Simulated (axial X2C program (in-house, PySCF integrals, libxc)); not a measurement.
**Run report: BhC⁻, relativistic diatomic calculation**

System: BhC⁻, single determinant with Ω = 0.
Method: PBE0, two-component X2C with atomic mean-field Coulomb and Gaunt terms, Bh dyall-acv3z, C dyall-av3z (cores contracted) (axial X2C program (in-house, PySCF integrals, libxc)).

### Input
```
{"zs": [107, 6], "q": -1, "bas": ["dyall-acv3z", "dyall-av3z"], "levels": ["PBE0", "HF", "PW91"], "cc": true, "r0": 1.95, "thr": -1.0, "nmax": 90, "npts": 10, "nst": 2, "ntry": 6}
```

The line is the task of a batch: nuclear charges, charge, bases, the levels to run, a first guess of the distance and further settings. This report covers PBE0 with spin-orbit coupling. The log is that of the reference distance 1.762 Å, started from orbitals converged before.

Hardware: 1 thread of Arm Neoverse V1, 24 GiB of memory available, shared host.

The run was one of a batch that the task file lists, launched with:
```bash
python <driver script> task.json out
```

### The program's output
```
two-component X2C + atomic mean field  PBE0
basis functions 288  fitting functions 1292  grid points 5075
iter        total energy     max residual
   1     -41749.401460731     2.44e-06
   2     -41749.401460731     6.23e-06
converged
one-electron -56632.29338722  Coulomb 15403.95018837  exact exchange -161.92425546  xc functional -499.19155459  nuclear repulsion 192.81031181  atomic mean-field constant -52.75276364
```

### The points of the curve

```tsv
R (Å)	E (hartree)	dipole (D; origin at the first atom, positive when the second is positive)	highest filled (eV)	lowest empty (eV)
1.656	−41749.389703	−4.98	0.03	1.91
1.709	−41749.398954	−5.31	0.00	1.91
1.762	−41749.401461	−5.61	−0.03	1.91
1.824	−41749.397853	−5.92	−0.05	1.90
1.885	−41749.389068	−6.19	−0.06	1.90
```

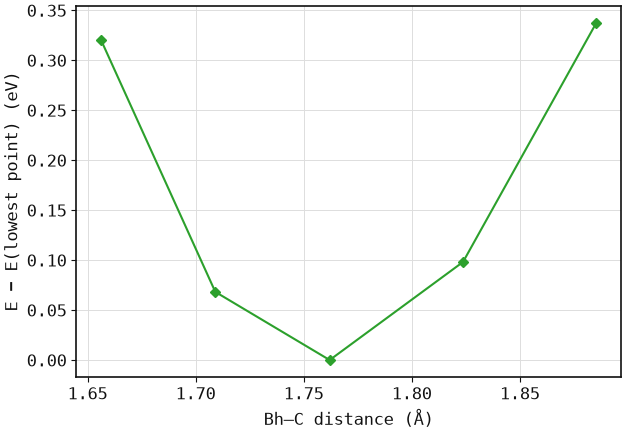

**Figure 1.** Energy at 5 bond lengths, for one set of occupations held fixed; the line joins the points. A polynomial of degree 3 through 5 points gives rₑ = 1.759 Å, ωₑ = 1103 cm⁻¹ and Bₑ = 0.4745 cm⁻¹. The minimum lies 5.77 eV below Bh + C⁻, each computed as one determinant at the same level.

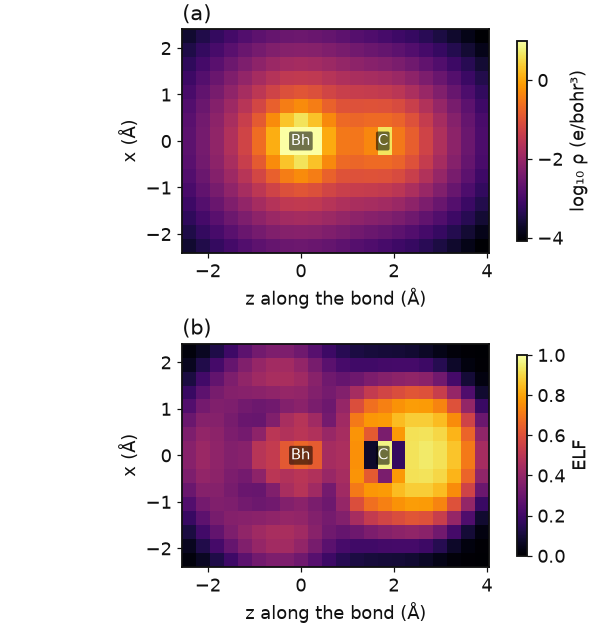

**Figure 2.** (a) electron density on a logarithmic scale; (b) electron localisation function, in a plane that holds the axis, at 1.76 Å, on points 0.3 Å apart (one half computed, the other mirrored); the structure near the nuclei is finer than these points.

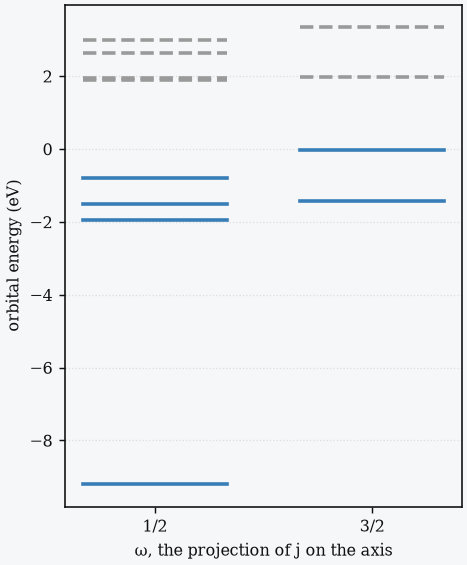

**Figure 3.** Orbital energies near the frontier at 1.76 Å, filled (solid) and empty (dashed); the Kramers partners at −ω are degenerate and not drawn. The highest filled spinor (3/2; 85 % Bh d, 9 % C p) lies at −0.03 eV, the lowest empty one (1/2; 97 % Bh p) at 1.91 eV.

### Key numbers

- outcome: converged; a filled level lies above zero
- bond length rₑ: 1.759 Å
- ωₑ: 1103 cm⁻¹
- energy at the minimum: −41749.40147 hartree
- depth below the fragments: 5.77 eV
- wall time: 6.3 s

### Remarks

The highest filled level (PBE0, up to 0.03 eV) lies above zero. That is common for anions, where the functional's self-interaction leaves the outer electrons unbound; only the finite basis holds them, so such levels depend on it. Limits: 5 of the 10 points asked for were kept.
